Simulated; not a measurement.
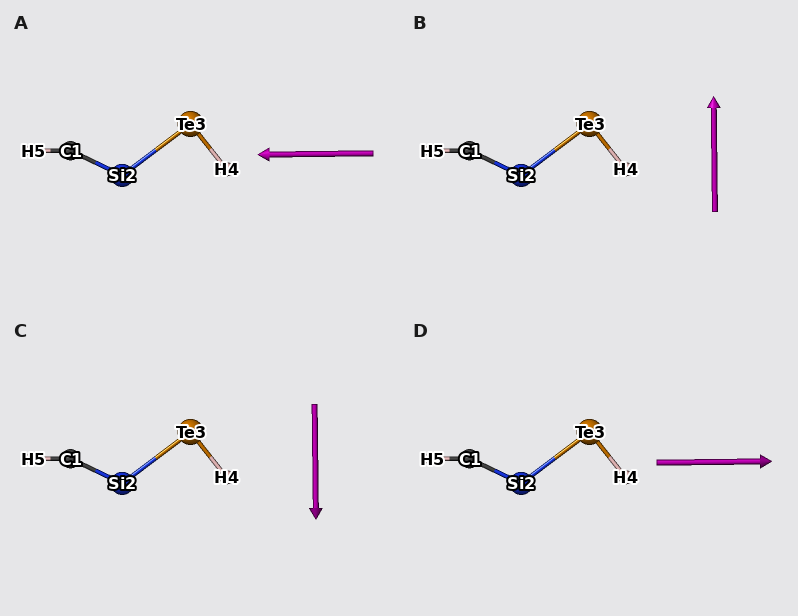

The same molecule four times, each with an arrow. The computed structure is the end point of a PBE-D4/def2-SVP optimisation. No frequency run is at hand to confirm it as a minimum. Method: RKS PBE-D4/def2-SVP, core potentials on Te.

> Which arrow points along the dipole moment, from the negative to the positive end?

D. The dipole moment is 1.18 D; it points from the side of H5 to the side of H4 (the outermost atoms at the two ends).

The run behind this (5 atoms in its input) took 22 s of wall time on 2 threads of Arm Neoverse V1. The host was shared, so the time is rough. The program was a development build.
